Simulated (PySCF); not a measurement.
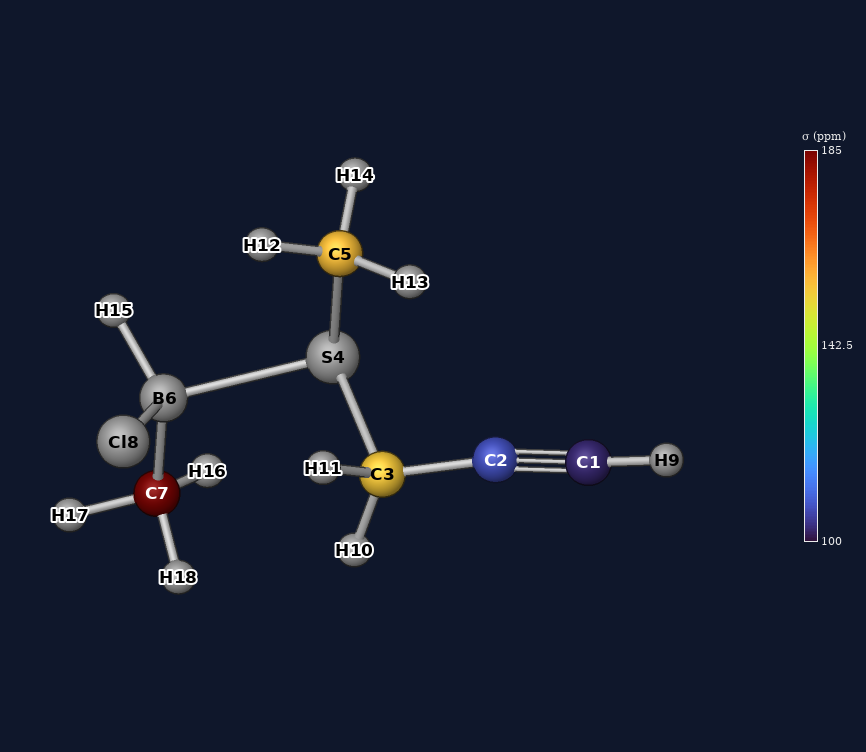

Atoms are coloured by their isotropic NMR shieldings (C only, the others grey). Geometry: a frame of a GFN2-xTB molecular-dynamics simulation, not a minimum. Method: GIAO PBE0/pcSseg-1 NMR shielding, non-relativistic, gas phase (PySCF 2.14.0).

Q: Which C atom is the most shielded (lowest chemical shift)?

A: C7 (184.7 ppm).

Q: Which C atom is the least shielded (highest chemical shift)?

A: C1 (102.8 ppm).

Q: How wide is the range of C shifts?

A: 81.9 ppm.

Give the isotropic NMR shieldings of the C atoms atom by atom.

```csv
atom,σ (ppm)
C1,102.8
C2,107.6
C3,154.6
C5,156.1
C7,184.7
```

The PBE0/pcSseg-1 NMR shielding run behind this (18 atoms in its input) needed 72 s of wall time on one thread (processor not recorded).
